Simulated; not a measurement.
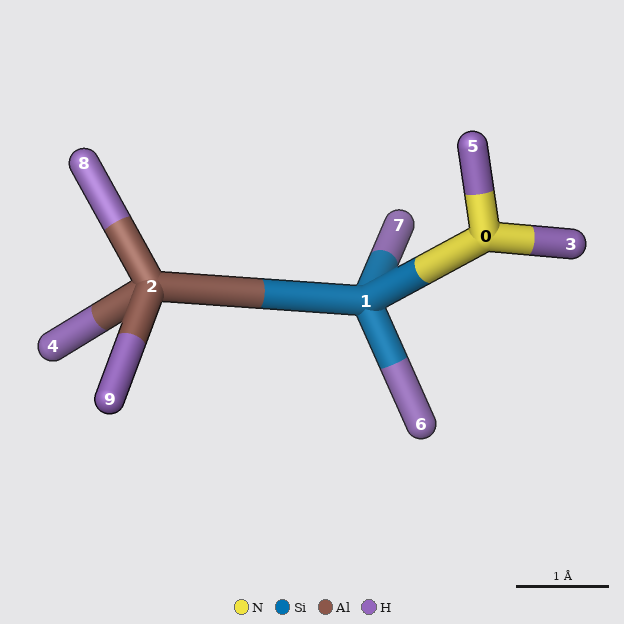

The structure as it stands in the input. Atoms are numbered from 0, in the order of the input.

Input file:

```yaml
crystal:
  periodic: [false, false, false]
  atoms:
    - {symbol: N, position_ang: [-1.150668, 0.773595, -0.703782]}
    - {symbol: Si, position_ang: [-0.062803, -0.766683, -0.313144]}
    - {symbol: Al, position_ang: [1.743530, -0.252716, 1.377913]}
    - {symbol: H, position_ang: [-1.867718, 0.526806, -1.387716]}
    - {symbol: H, position_ang: [2.736325, -1.372904, 1.642371]}
    - {symbol: H, position_ang: [-1.638359, 1.133199, 0.116865]}
    - {symbol: H, position_ang: [0.341903, -1.077119, -1.706148]}
    - {symbol: H, position_ang: [-1.159478, -1.683392, 0.083822]}
    - {symbol: H, position_ang: [1.315396, -0.455535, 2.875412]}
    - {symbol: H, position_ang: [3.094756, 0.256344, 0.759956]}
basis:
  gaussian: {orbitals: def2-SVP}
total_charge: 1
hamiltonian: {xc: pbe, dispersion: d4}
relax: {f_tol: 0.03, max_steps: 250}
```

It was started with:

```sh
dft run in.yaml --threads 2 --pin off --events-out ev --progress --plain --max-ram 4352MiB
```

Output (its end):

```
967 factors; their error is unknown
mean field -16055.38483171 eV, -590.0245098346 hartree, gradient 2.3e-5 eV, S^2 0.000000; 1 other end points of the search recorded, 0 dependent functions left out
the calculation of the forces begins
reference -16055.38487087 eV, -590.0245112739 hartree; 20, 20 occupied and 65, 65 virtual orbitals, 967 factors
Total energy: -16055.54264736 eV, -590.0303094528 hartree
Atom 0 at    -0.401203     0.448079     0.060391 Å, force    -0.004870     0.007802     0.011889 eV/Å
Atom 1 at    -0.326802    -1.429276    -0.418012 Å, force     0.012699     0.005641    -0.007436 eV/Å
Atom 2 at     0.722755    -0.460820     1.451745 Å, force     0.014209     0.001789     0.011012 eV/Å
Atom 3 at    -0.046470     1.133982    -0.626881 Å, force    -0.002199    -0.003633     0.000682 eV/Å
Atom 4 at     2.568588     0.334224     0.814446 Å, force    -0.012920    -0.019483    -0.012902 eV/Å
Atom 5 at    -1.332168     0.794235     0.351769 Å, force     0.001886     0.004362    -0.005938 eV/Å
Atom 6 at     0.351122    -1.511742    -1.749319 Å, force     0.001675    -0.005162    -0.005298 eV/Å
Atom 7 at    -1.719677    -1.971421    -0.395622 Å, force    -0.011274    -0.006217     0.000780 eV/Å
Atom 8 at     1.075727     0.046487     2.896991 Å, force    -0.009702     0.001663     0.008054 eV/Å
Atom 9 at     2.461012    -0.302155     0.360042 Å, force     0.010494     0.013236    -0.000842 eV/Å
Dipole moment:     0.228708     0.384089    -0.014517 e Å
```

Time and hardware: the run behind this (10 atoms in its input) took 43 s of wall time on 2 threads of Arm Neoverse V2. The host was shared with other jobs. The program was a development build.
